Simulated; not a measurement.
## WHCl3O2: geometry relaxation (part 2 of 2)

The same run, continued: WHCl3O2, SMILES [O]=[W]([OH])([Cl])([Cl])[Cl]; RKS PBE-D4/def2-SVP. The geometry: force-field start.

Geometry of the input (Å):
```
O  -2.0870  0.2326  -0.0902
W  -0.0813  0.3863  0.0946
O  1.7684  -1.2326  0.3000
Cl -1.0115  -2.0688  -1.0562
Cl 0.0995  1.5397  -2.2083
Cl -0.8161  1.9434  1.7582
H  2.1892  -0.8685  1.1562
```

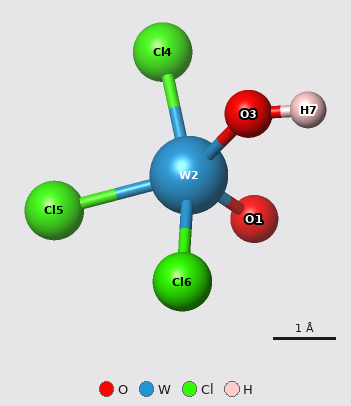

*The geometry at step 13 of the log (ball-and-stick view, seen at a tilt; atoms are numbered from 1 in the order of the input).*

### Trajectory as extended XYZ, continued
```
7
Properties=species:S:1:pos:R:3:forces:R:3 step=5 energy=-43477.04907
O    -2.0401    0.2614   -0.0516   -0.0960   0.0695   0.1377
W    -0.3361    0.1229   -0.1766   -0.1535  -0.2058   0.0784
O     1.3154   -0.7042    0.4288    0.0778   0.7646   0.5527
Cl   -0.7462   -2.0049   -1.0416    0.2482  -0.0826  -0.1255
Cl    0.1536    1.4043   -1.9636    0.0556  -0.0474   0.0248
Cl   -0.3067    1.6569    1.6452    0.6334  -0.5010  -0.3095
H     2.0213   -0.8042    1.1137   -0.7655   0.0027  -0.3587
7
Properties=species:S:1:pos:R:3:forces:R:3 step=6 energy=-43477.24980
O    -2.0659    0.2690    0.0151    0.1088  -0.1678  -0.0263
W    -0.3711    0.0931   -0.2162   -0.2271   0.2887   0.0605
O     1.2854   -0.5625    0.4497    0.5624  -0.3712   0.1815
Cl   -0.6934   -2.0280   -1.0939    0.0764  -0.1037  -0.0740
Cl    0.1480    1.3953   -1.9778   -0.0623   0.0056  -0.0873
Cl   -0.1449    1.5535    1.5976    0.0978   0.2237   0.1740
H     1.9029   -0.7883    1.1797   -0.5560   0.1247  -0.2285
7
Properties=species:S:1:pos:R:3:forces:R:3 step=7 energy=-43477.30055
O    -2.0552    0.1898    0.0382    0.0814   0.1231   0.1742
W    -0.3592    0.1329   -0.2133   -0.0743  -0.0686   0.0740
O     1.2859   -0.5614    0.4397    0.0414   0.0163  -0.2633
Cl   -0.6380   -2.0047   -1.0933    0.0823  -0.0895  -0.1856
Cl    0.1158    1.4161   -2.0010   -0.0826   0.0504  -0.0976
Cl   -0.0945    1.6177    1.5872   -0.0464   0.0901  -0.0598
H     1.8065   -0.8584    1.1967   -0.0018  -0.1219   0.3581
7
Properties=species:S:1:pos:R:3:forces:R:3 step=8 energy=-43477.41353
O    -2.0004    0.1361    0.1450    0.1182  -0.1126   0.2443
W    -0.3262    0.1185   -0.2088   -0.1287   0.0700  -0.1385
O     1.2904   -0.6069    0.4837   -0.0393  -0.0984  -0.0221
Cl   -0.5692   -1.9622   -1.2508    0.0740   0.0677  -0.1185
Cl   -0.0098    1.4309   -2.0197    0.0070   0.0172  -0.0441
Cl   -0.0061    1.7233    1.4859    0.0275   0.0835  -0.0905
H     1.6826   -0.9075    1.3191   -0.0588  -0.0274   0.1694
7
Properties=species:S:1:pos:R:3:forces:R:3 step=9 energy=-43477.47779
O    -1.9530    0.0299    0.2966    1.0869   0.0855  -0.3300
W    -0.3115    0.1508   -0.2288   -0.6876  -0.5521   0.8753
O     1.2701   -0.6242    0.4945    0.1724  -0.3382   1.1198
Cl   -0.4740   -1.9111   -1.3437   -0.0623   0.2164  -0.2222
Cl   -0.0566    1.4535   -2.0651   -0.0961   0.0880  -0.0584
Cl    0.0606    1.8231    1.4088    0.0030   0.0091  -0.3286
H     1.5257   -0.9899    1.3920   -0.4162   0.4914  -1.0558
7
Properties=species:S:1:pos:R:3:forces:R:3 step=10 energy=-43477.58533
O    -1.8960   -0.0694    0.3943    1.3226   0.2721  -0.4181
W    -0.2900    0.1427   -0.2163   -0.9267  -0.6564   0.9422
O     1.2547   -0.6594    0.5381   -0.0076  -0.2674   0.9977
Cl   -0.4309   -1.8443   -1.4666   -0.0099   0.2453  -0.1778
Cl   -0.1154    1.4598   -2.0612   -0.1093   0.1361  -0.1000
Cl    0.1293    1.9142    1.3072   -0.0641  -0.0981  -0.3663
H     1.4094   -1.0115    1.4587   -0.2050   0.3685  -0.8777
7
Properties=species:S:1:pos:R:3:forces:R:3 step=11 energy=-43477.72798
O    -1.8225   -0.1217    0.4966    0.6567  -0.0061  -0.2498
W    -0.2688    0.0986   -0.1932   -0.3367  -0.1150   0.3536
O     1.2275   -0.7210    0.6178   -0.1571  -0.0474   0.1800
Cl   -0.3771   -1.7609   -1.6344   -0.0092   0.2678   0.1380
Cl   -0.2105    1.4620   -2.0343   -0.1001   0.1193  -0.1204
Cl    0.1914    1.9973    1.1582   -0.0282  -0.2398  -0.2517
H     1.3213   -1.0222    1.5436   -0.0255   0.0212  -0.0496
7
Properties=species:S:1:pos:R:3:forces:R:3 step=12 energy=-43477.78989
O    -1.7483   -0.1550    0.5262    0.2414  -0.0081  -0.0314
W    -0.2251    0.1170   -0.1841   -0.1854   0.0331   0.0214
O     1.2037   -0.7370    0.7084   -0.0473  -0.0502   0.1646
Cl   -0.2430   -1.6811   -1.6687   -0.0013  -0.0356  -0.0624
Cl   -0.4087    1.4864   -2.0456   -0.0132   0.0097   0.0055
Cl    0.2968    2.0548    1.0241    0.0174   0.0048  -0.0123
H     1.1858   -1.1531    1.5941   -0.0115   0.0462  -0.0853
7
Properties=species:S:1:pos:R:3:forces:R:3 step=13 energy=-43477.79810
O    -1.7053   -0.1741    0.5555    0.0378   0.0244  -0.0390
W    -0.2086    0.1312   -0.1852    0.0740  -0.0865   0.0997
O     1.1768   -0.7395    0.7698   -0.0888   0.0751  -0.0848
Cl   -0.1622   -1.6449   -1.6991    0.0132  -0.0118  -0.0008
Cl   -0.5182    1.4950   -2.0478   -0.0105  -0.0311   0.0497
Cl    0.3625    2.0937    0.9482    0.0164  -0.0019   0.0095
H     1.1162   -1.2293    1.6129   -0.0422   0.0317  -0.0344
7
Properties=species:S:1:pos:R:3:forces:R:3 step=14 energy=-43477.79943
O    -1.7018   -0.1692    0.5482   -0.0052  -0.0162   0.0117
W    -0.2041    0.1302   -0.1897   -0.0064   0.0261  -0.0106
O     1.1705   -0.7373    0.7730    0.0169  -0.0349  -0.0027
Cl   -0.1342   -1.6502   -1.7002   -0.0001   0.0325  -0.0036
Cl   -0.5562    1.4981   -2.0399    0.0188  -0.0394   0.0377
Cl    0.3937    2.0848    0.9469   -0.0071   0.0170  -0.0231
H     1.0932   -1.2243    1.6159   -0.0169   0.0148  -0.0094
7
Properties=species:S:1:pos:R:3:forces:R:3 step=15 energy=-43477.79961
O    -1.6997   -0.1779    0.5557   -0.0222   0.0107   0.0350
W    -0.2043    0.1313   -0.1828   -0.0147   0.0169  -0.0895
O     1.1665   -0.7451    0.7721    0.0716  -0.0116   0.0380
Cl   -0.1255   -1.6359   -1.7084   -0.0013  -0.0042   0.0098
Cl   -0.5607    1.4889   -2.0350   -0.0098   0.0353  -0.0177
Cl    0.4022    2.0951    0.9347   -0.0143  -0.0339  -0.0016
H     1.0827   -1.2244    1.6180   -0.0094  -0.0132   0.0259
7
Properties=species:S:1:pos:R:3:forces:R:3 step=16 energy=-43477.79999
O    -1.6968   -0.1712    0.5599   -0.0058  -0.0234  -0.0148
W    -0.2033    0.1287   -0.1872   -0.0192   0.0280   0.0058
O     1.1681   -0.7452    0.7729    0.0363  -0.0195   0.0274
Cl   -0.1253   -1.6395   -1.7094   -0.0109  -0.0033  -0.0005
Cl   -0.5600    1.4936   -2.0354   -0.0065   0.0044  -0.0173
Cl    0.3955    2.0905    0.9340    0.0158  -0.0006   0.0083
H     1.0829   -1.2249    1.6194   -0.0096   0.0144  -0.0088
7
Properties=species:S:1:pos:R:3:forces:R:3 step=17 energy=-43477.80000
O    -1.6970   -0.1713    0.5599   -0.0042  -0.0230  -0.0149
W    -0.2037    0.1290   -0.1873    0.0181   0.0062   0.0286
O     1.1706   -0.7450    0.7728    0.0071   0.0455  -0.0730
Cl   -0.1256   -1.6405   -1.7082   -0.0118   0.0006   0.0010
Cl   -0.5592    1.4934   -2.0354   -0.0071   0.0044  -0.0173
Cl    0.3950    2.0903    0.9352    0.0135  -0.0028   0.0054
H     1.0811   -1.2239    1.6173   -0.0156  -0.0309   0.0702
7
Properties=species:S:1:pos:R:3:forces:R:3 step=18 energy=-43477.80016
O    -1.6966   -0.1770    0.5541    0.0106   0.0099   0.0015
W    -0.2022    0.1303   -0.1883   -0.0118  -0.0215   0.0154
O     1.1705   -0.7423    0.7752    0.0037  -0.0025  -0.0248
Cl   -0.1283   -1.6405   -1.7075    0.0078   0.0034  -0.0042
Cl   -0.5635    1.4955   -2.0365    0.0034  -0.0040   0.0053
Cl    0.4013    2.0882    0.9367   -0.0030   0.0136  -0.0006
H     1.0802   -1.2221    1.6207   -0.0108   0.0011   0.0073
7
Properties=species:S:1:pos:R:3:forces:R:3 step=19 energy=-43477.80026
O    -1.6960   -0.1762    0.5567    0.0012   0.0001   0.0007
W    -0.2024    0.1296   -0.1878   -0.0057  -0.0042   0.0014
O     1.1696   -0.7448    0.7742    0.0130  -0.0010  -0.0128
Cl   -0.1247   -1.6388   -1.7099    0.0005   0.0022   0.0007
Cl   -0.5655    1.4942   -2.0354   -0.0006   0.0035  -0.0027
Cl    0.4027    2.0890    0.9348   -0.0007   0.0012  -0.0005
H     1.0775   -1.2208    1.6215   -0.0078  -0.0017   0.0131
7
Properties=species:S:1:pos:R:3:forces:R:3 step=20 energy=-43477.80030
O    -1.6950   -0.1767    0.5580   -0.0008  -0.0019  -0.0006
W    -0.2022    0.1289   -0.1880   -0.0009  -0.0013  -0.0010
O     1.1695   -0.7470    0.7735    0.0093   0.0003  -0.0069
Cl   -0.1229   -1.6378   -1.7118   -0.0016   0.0019   0.0019
Cl   -0.5675    1.4943   -2.0346   -0.0017   0.0037  -0.0039
Cl    0.4044    2.0884    0.9337    0.0006  -0.0028   0.0008
H     1.0749   -1.2181    1.6235   -0.0049   0.0001   0.0097
7
Properties=species:S:1:pos:R:3:forces:R:3 step=21 energy=-43477.80037
O    -1.6929   -0.1783    0.5598   -0.0027  -0.0036  -0.0019
W    -0.2016    0.1270   -0.1891    0.0045   0.0025  -0.0060
O     1.1696   -0.7519    0.7719   -0.0028  -0.0050   0.0112
Cl   -0.1202   -1.6359   -1.7166   -0.0028   0.0006   0.0034
Cl   -0.5721    1.4952   -2.0332   -0.0013   0.0023  -0.0009
Cl    0.4090    2.0855    0.9324    0.0018  -0.0057   0.0018
H     1.0694   -1.2094    1.6293    0.0034   0.0089  -0.0076
```

### Key numbers

| quantity | value |
| --- | --- |
| outcome | converged |
| total energy | −43477.8004 eV |
| mean-field energy | −43477.5022 eV |
| dispersion energy | −0.2982 eV |
| SCF solution under orbital rotations | stable |
| largest force (length of the vector) at the end | 0.013 eV/Å |
| dipole moment | 2.64 D |
| wall time | 46 s (CPU time 2.8 min) |
| peak memory | 0.2 GiB |

Hardware: 4 threads of Arm Neoverse V1. The host was shared, and the program was a development build.
